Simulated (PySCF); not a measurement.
**C$_{2}$H$_{7}$ClSi: density, localisation and related maps**

```json
{"atom": "Si", "x (Å)": "-1.2158", "y (Å)": "0.3556", "z (Å)": "0.0173"}
{"atom": "C", "x (Å)": "0.6486", "y (Å)": "0.6800", "z (Å)": "-0.0029"}
{"atom": "C", "x (Å)": "1.4815", "y (Å)": "-0.5750", "z (Å)": "0.1201"}
{"atom": "Cl", "x (Å)": "3.2419", "y (Å)": "-0.2210", "z (Å)": "0.0935"}
{"atom": "H", "x (Å)": "-1.5985", "y (Å)": "-0.5460", "z (Å)": "-1.1130"}
{"atom": "H", "x (Å)": "-1.6162", "y (Å)": "-0.3007", "z (Å)": "1.3002"}
{"atom": "H", "x (Å)": "-1.9516", "y (Å)": "1.6478", "z (Å)": "-0.1199"}
{"atom": "H", "x (Å)": "0.8982", "y (Å)": "1.2068", "z (Å)": "-0.9390"}
{"atom": "H", "x (Å)": "0.8894", "y (Å)": "1.3739", "z (Å)": "0.8196"}
{"atom": "H", "x (Å)": "1.2948", "y (Å)": "-1.2733", "z (Å)": "-0.7080"}
{"atom": "H", "x (Å)": "1.2879", "y (Å)": "-1.1047", "z (Å)": "1.0636"}
```

Geometry: PBE0-D3(BJ)/def2-SVP.

These are results of PySCF 2.14.0, PBE0/pcSseg-1, SCF density, gas phase, non-relativistic, not measurements.

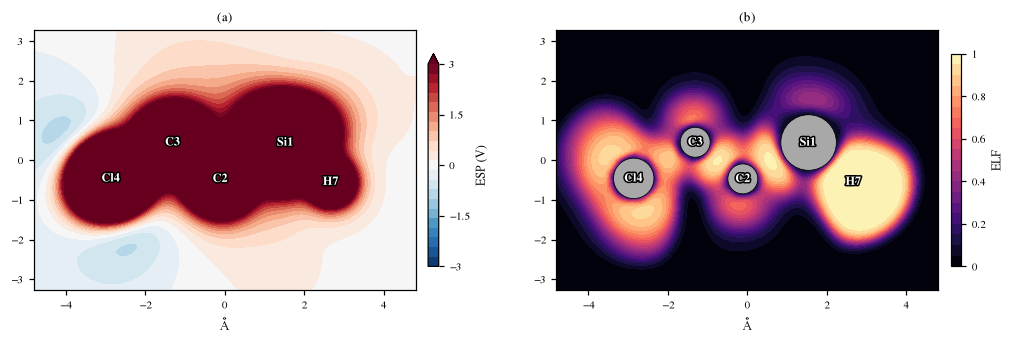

Figure 1. (a) electrostatic potential; (b) electron localisation function on the plane of atoms Si1, C2 and C3. Grey discs cover the atomic cores in the ELF map.

**What do the fields say about this system?**

- The plane passes through Si, C, Cl and H nuclei.
- C–C (1.51 Å): the ELF peaks at about 0.95 between the atoms, as expected for a covalent bond.
- C–Cl (1.80 Å): the ELF peaks at about 0.90 between the atoms: localised, covalent bonding.
- C–Si (1.89 Å): the ELF peaks at about 0.95 between the atoms, as expected for a covalent bond.
- Si–H (1.49 Å): the ELF climbs to about 1 towards the hydrogen, as it does in any bond to H.
- The ELF also peaks beside Cl4, away from the bonds: lone-pair regions.
- In this plane, outside the dense part of the molecule, the potential is most negative (−0.8 V) near Cl4.

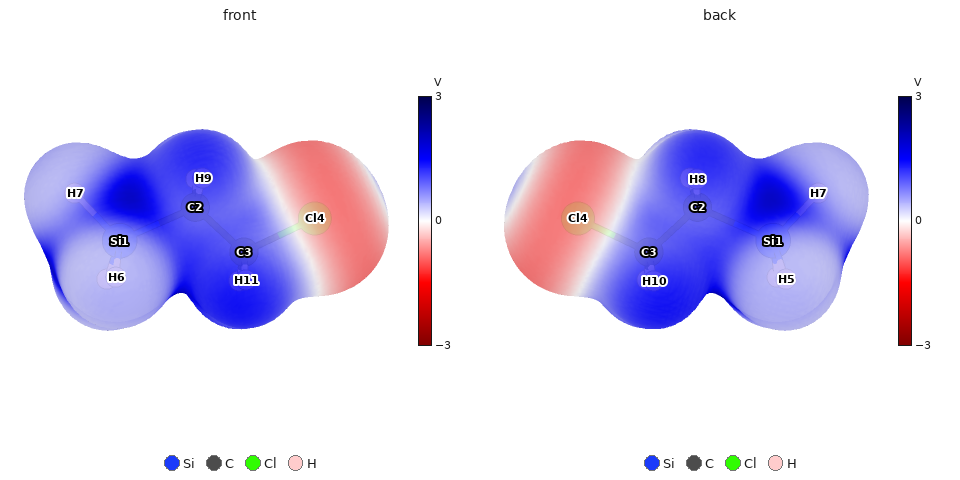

Figure 2. The molecular electrostatic potential painted on the density surface at 0.004 e/bohr³, seen from the front and from behind; red is negative and blue positive.

**Where is the surface potential most negative and most positive?**

The most negative region (about −0.8 V, or −18 kcal/mol for a unit charge) lies over Cl4, the most positive (about +2.0 V, or +46 kcal/mol for a unit charge) over Si1. Cl4 shows a σ-hole: about +0.4 V, or +9 kcal/mol for a unit charge at the tip opposite its bond, against about −0.7 V, or −16 kcal/mol for a unit charge on its flanks.

**What dipole moment does the calculation give?**

Its dipole moment is 1.68 D.

Timing: the PBE0/pcSseg-1 NMR shielding run behind this (11 atoms in its input) took 10 s on one thread (processor not recorded).
